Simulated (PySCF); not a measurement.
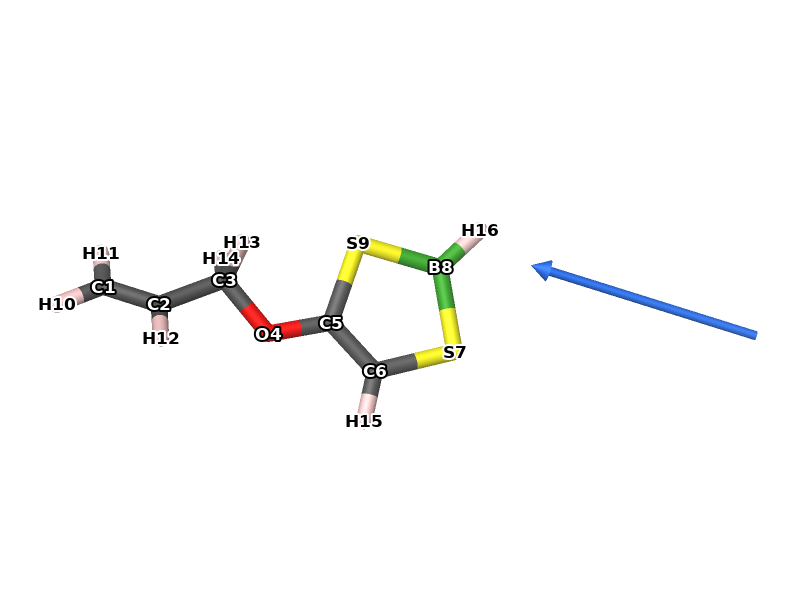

The arrow beside the molecule shows the direction of the dipole moment, from the negative to the positive end (its length means nothing). The geometry was computed by an optimisation with GFN2-xTB. No frequency run is at hand to confirm it as a minimum. Level of theory: PBE0/pcSseg-1, gas phase (PySCF 2.14.0).

How large is the dipole moment?

2.13 D; it points from the side of S7 to the side of H10 (the outermost atoms at the two ends).

The geometry is semi-empirical. Around B such bond lengths and angles can be off by a tenth of an ångström or more and by several degrees, and values that hang on the shape move with them.

Timing: the PBE0/pcSseg-1 NMR shielding run behind this (16 atoms in its input) took 81 s (wall time) on one thread of Intel Xeon at 2.5 GHz, with a peak memory of 0.9 GiB. The host was shared with other jobs.
